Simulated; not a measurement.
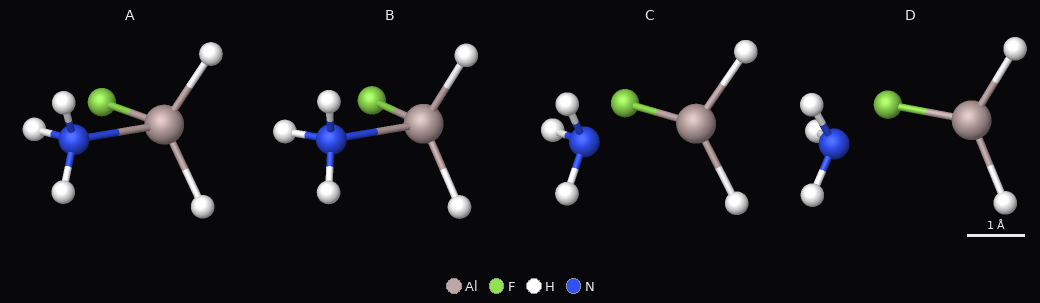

4 geometries from one relaxation of AlNH5F, in shuffled order. Style: ball-and-stick. Shown at a tilt.

The run was meant to prepare an end point of a later path (reaction) calculation, from a guessed geometry; whether the relaxed structure still is that end point isn't judged here.

Theory: RKS PBE0-D4/6-31G* in the program. Settings: no spin polarisation; force threshold 0.03 eV/Å; at most 50 steps.

Put them in the order of the run, from the start to the converged end.

D, C, A, B. They are steps 0, 2, 4, 8, at +1.006 eV, +0.494 eV, +0.085 eV relative to the last. Over 8 geometry steps the energy falls by 1.006 eV. The largest force component goes from 1.1 to 0.023 eV/Å. The largest move after the best rigid fit is that of an H atom, 0.70 Å. By element the largest moves are H 0.70 Å, Al 0.57 Å, N 0.48 Å, F 0.35 Å. Near-neighbour distances that change, for instance: Al–N 3.096 → 2.069 Å, Al–H 1.585 → 1.604 Å, H–N 1.036 → 1.020 Å. New bonds form, among them: Al–N (3.10 → 2.07 Å). Bond angles that change, for instance: H–Al–H 125.7° → 120.7°.

The PBE0-D4/6-31G* relaxation behind this (8 atoms in its input) took 7.5 s (wall time) on one thread of AMD EPYC 9R45 (Zen 5), with a peak memory of 0.15 GiB. The host was shared, so the time is rough. The program was a development build.
